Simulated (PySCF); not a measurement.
```xyz
14
charge 0, multiplicity 1
O     2.8888    1.2595   -0.3998
C     2.3227    0.2305   -0.2398
Cl    3.2698   -1.2844   -0.1644
C     0.8670    0.0644   -0.0866
C     0.2415   -1.1699    0.0683
C    -1.1326   -1.2437    0.1996
C    -1.8643   -0.0711    0.1750
F    -3.1880   -0.1393    0.3013
C    -1.2715    1.1708    0.0233
C     0.1003    1.2320   -0.1084
H     0.8346   -2.0740    0.0856
H    -1.6416   -2.1913    0.3199
H    -1.8865    2.0616    0.0098
H     0.6018    2.1837   -0.2305
```

Describe the molecule in this file.

Formula C7H4ClFO. SMILES: `O=C(Cl)c1ccc(F)cc1`. Independent rings (smallest set): 1 of 6 members, 1 of them aromatic. Among its groups: C–F bond, C–Cl bond. All atoms lie on one plane. Coordination: 7 C trigonal planar.

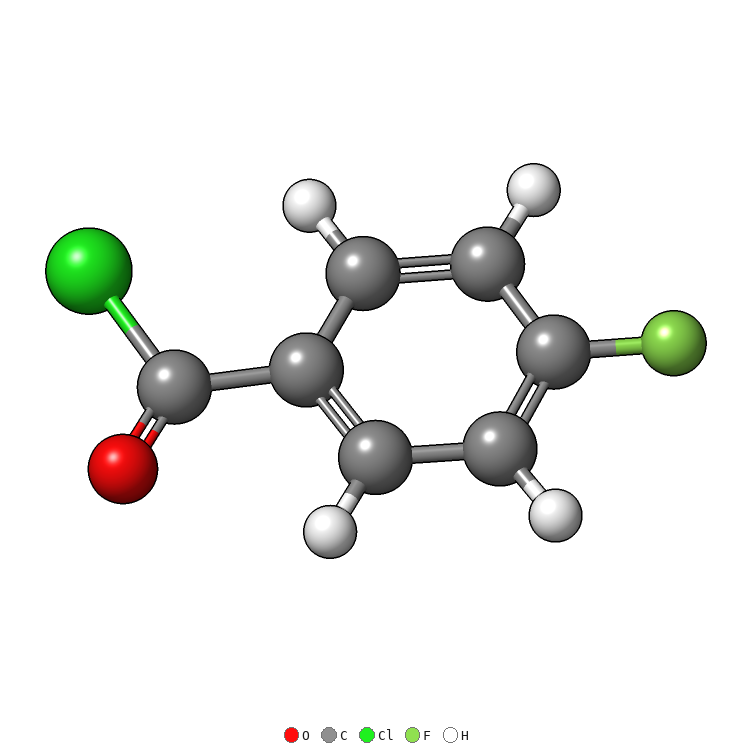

Figure made from data computed with PySCF.

Time and hardware: the KT3/pcSseg-2 NMR shielding run behind this (14 atoms in its input) took 2.6 min (wall time) on 2 threads of AMD EPYC, with a peak memory of 2.1 GiB. The host was shared, so the time is rough.
